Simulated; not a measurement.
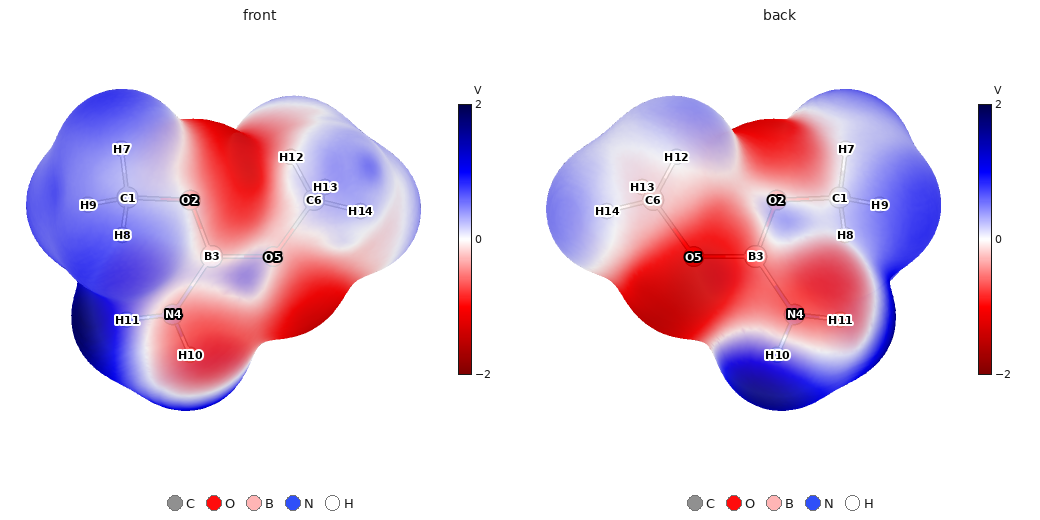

*C₂H₈BNO₂ (SMILES COB(N)OC). The electrostatic potential painted on the density surface at 0.002 e/bohr³, seen from the front and from behind; the colour scale runs from red (negative) to blue (positive).*

Geometry: PBE0-D4/def2-TZVP.

These are results of an electronic-structure code, RKS PBE0-D4/def2-TZVPP, not measurements.

Input file:

```
crystal:
  periodic: [false, false, false]
  atoms:
    - {symbol: C, position_ang: [-1.955996, 0.499190, -0.251694]}
    - {symbol: O, position_ang: [-0.637988, 0.491102, 0.229287]}
    - {symbol: B, position_ang: [0.285494, -0.397302, -0.264512]}
    - {symbol: N, position_ang: [-0.009401, -1.346264, -1.267194]}
    - {symbol: O, position_ang: [1.557817, -0.365985, 0.237757]}
    - {symbol: C, position_ang: [1.900930, 0.562017, 1.239906]}
    - {symbol: H, position_ang: [-2.506114, 1.278319, 0.277422]}
    - {symbol: H, position_ang: [-2.457337, -0.459054, -0.071510]}
    - {symbol: H, position_ang: [-1.992797, 0.720315, -1.324924]}
    - {symbol: H, position_ang: [0.693629, -1.978926, -1.602079]}
    - {symbol: H, position_ang: [-0.906258, -1.451863, -1.700762]}
    - {symbol: H, position_ang: [1.763173, 1.592104, 0.897931]}
    - {symbol: H, position_ang: [1.299698, 0.419118, 2.142715]}
    - {symbol: H, position_ang: [2.952350, 0.408032, 1.486256]}
basis:
  gaussian: {orbitals: def2-TZVPP}
hamiltonian: {xc: pbe0, dispersion: d4}
output: {orbitals: {seedname: orbitals}}
```

Command:

```sh
dft run in.yaml --threads 8 --pin off --events-out ev --progress --plain --max-ram 18278MiB
```

**Which sites attract a positive test charge, and which a negative one?**

A positive charge is drawn to the negative regions and a negative charge to the positive ones. The most negative region (about −1.4 V, or −32 kcal/mol for a unit charge) lies over O5, the most positive (about +1.9 V, or +44 kcal/mol for a unit charge) over H11. O5 is a likely acceptor of a hydrogen bond.

Timing: a run of the PBE0-D4/def2-TZVPP single point behind this (14 atoms in its input) took 2 s on 8 threads of Arm Neoverse V1. The host was shared, so the time is rough. The program was a development build.
